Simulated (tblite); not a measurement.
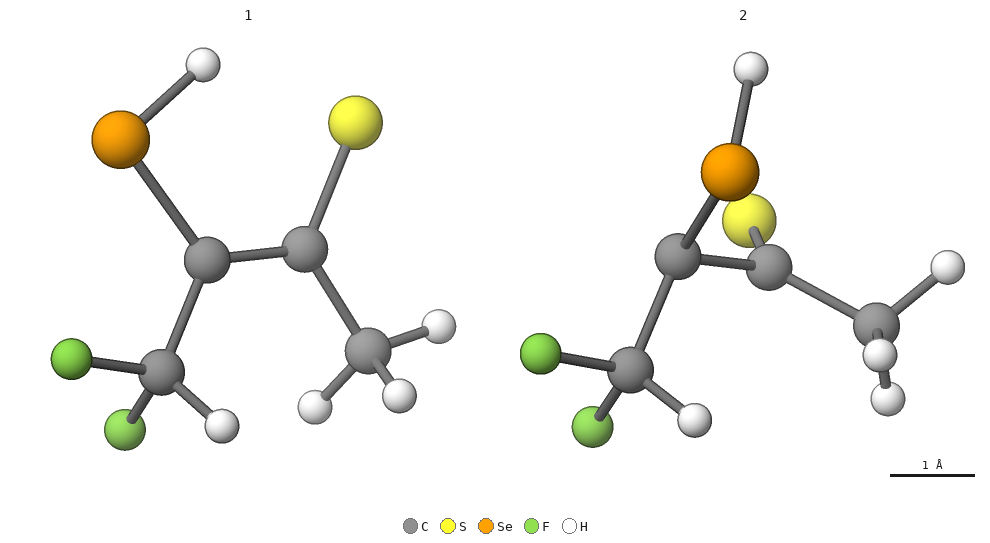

Two geometries of C4H5F2SSe (multiplicity 2), drawn at one scale. One is the start of a relaxation, the other its converged end. The picture is a ball-and-stick view, seen at a tilt.

All numbers below come from tblite, GFN2-xTB geometry optimisation, gas phase. 

> Which geometry has the lower energy?

Structure 1 is the relaxed one. The largest move after the best rigid fit is that of the S atom, 2.19 Å. Largest moves by element: S 2.19 Å, Se 1.62 Å, H 1.00 Å, C 0.66 Å, F 0.38 Å. Near-neighbour distances that change, for instance: S–Se 3.936 → 3.305 Å, C–S 1.452 → 1.688 Å, C–C 1.508 → 1.382 Å, C–Se 1.939 → 1.865 Å. Among the angles between lasting bonds that change: C–C–Se 110.7° → 123.9°, C–C–C 112.0° → 121.6°, C–C–H 110.4° → 113.9°. Groups turn about C–C by about 65°. Over 103 geometry steps the energy falls by 243.2 kJ/mol. The run took 0.78 s on 1 thread of Arm Neoverse V1, with other jobs on the host.
